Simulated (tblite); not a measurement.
# Run report: TiCl₄, frequency calculation

TiCl₄, computed with GFN2-xTB harmonic vibrations, gas phase (tblite 0.8.0).

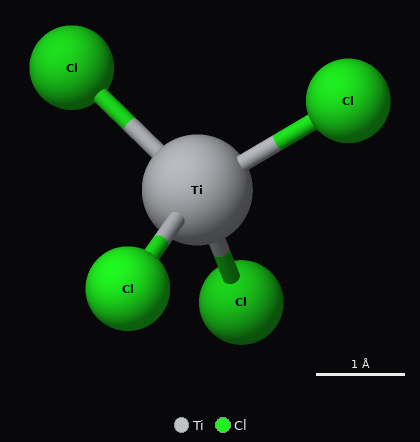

*The structure as given in the input (ball-and-stick view, seen at a tilt). Sticks mark near contacts.*

Bond lengths as drawn: Cl–Ti 2.11 Å.

The input:
```
{"job": {"kind": "ir", "xc": "GFN2-xTB", "basis": "xTB"}, "charge": 0, "multiplicity": 1}
Ti     0.003411     0.000969    -0.006927
Cl     0.004751    -0.000972     2.104415
Cl     1.993331     0.002247    -0.711747
Cl    -0.992216     1.725548    -0.708490
Cl    -0.992023    -1.722097    -0.711622
```

The first line tells a small driver script what to run in tblite; the rest is the geometry in Å.

Machine: 1 CPU thread, shared host.

Launch command:
```bash
OMP_NUM_THREADS=1 python <driver script> task.json out
```

What the program printed:
```
mode    cm-1     km/mol
  1     110.1      0.00
  2     110.1      0.01
  3     112.7      8.51
  4     112.7      8.41
  5     112.8      8.27
  6     323.9      0.00
  7     446.2     66.85
  8     446.4     66.79
  9     446.6     67.03
ZPE 13.288  H(298)-E 35.686  G(298)-E -70.602 kJ/mol  S 356.49 J/(mol K)
```

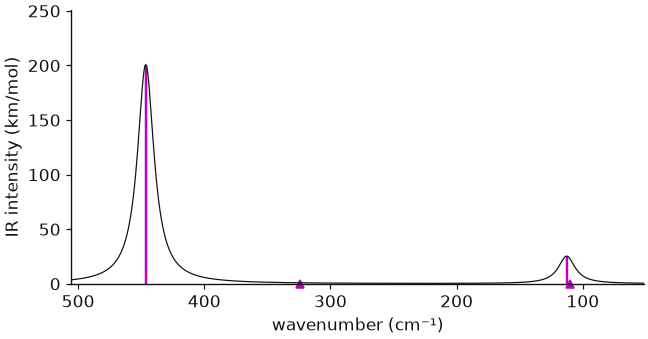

*Harmonic infrared spectrum, unscaled: sticks (degenerate modes added up, dark ones marked on the axis) with a Lorentzian envelope of 16 cm⁻¹ full width, scaled to the tallest stick.*

9 modes from 110 to 447 cm⁻¹, none imaginary. The strongest line is at 446 cm⁻¹ (201 km/mol). All modes, in cm⁻¹ (km/mol): 110 (0.0), 110 (0.0), 113 (8.5), 113 (8.4), 113 (8.3), 324 (0.0), 446 (67), 446 (67), 447 (67).

Key numbers:

| quantity | value |
| --- | --- |
| outcome | converged |
| total energy | −545.6559 eV |
| zero-point energy | 3.1760 kcal/mol |
| peak memory | 0.18 GiB |

Cost: the GFN2-xTB harmonic vibrations run behind this (5 atoms in its input) took 0.18 s on one thread of Arm Neoverse V1. The machine was shared with other jobs, which can slow a run.
